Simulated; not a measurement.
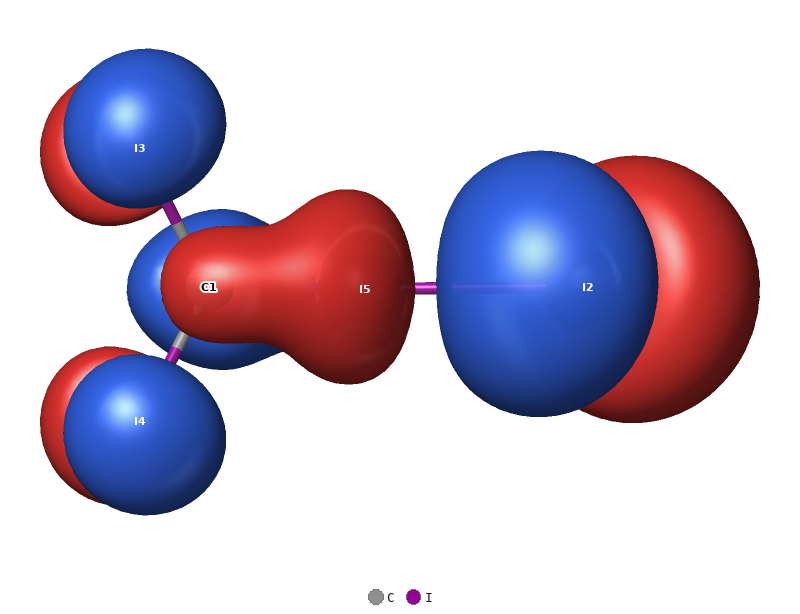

*CI₄. The HOMO−1 at ±0.05 Å⁻³ᐟ² (red and blue are the two phases), seen across its widest extent.*

Geometry: B3LYP-D3(BJ)/def2-SVP; core potentials replace the inner electrons of I.

Method: isolated molecule in a Gaussian basis; Kohn-Sham density functional theory, functional PBE0.

```tsv
atom	x (Å)	y (Å)	z (Å)
C	0.9908	0.2408	0.9491
I	-1.6252	-1.9384	-2.6376
I	0.0620	0.2888	2.8338
I	2.0194	1.9821	0.3773
I	0.3100	-1.1118	-0.5258
```

> What is the character of this orbital?

Its weight (Hirshfeld) is mainly on I2 (about 70 %), C1 (about 10 %), I5 (about 10 %), I3 (about 5 %) and I4 (about 5 %); largely a lone pair of I2. Its energy is −6.81 eV.

Timing: the run behind this (5 atoms in its input) took 20 s (wall time) on 2 threads of Intel Xeon at 2.5 GHz (Skylake/Cascade Lake). The host was shared, and the program was a development build.
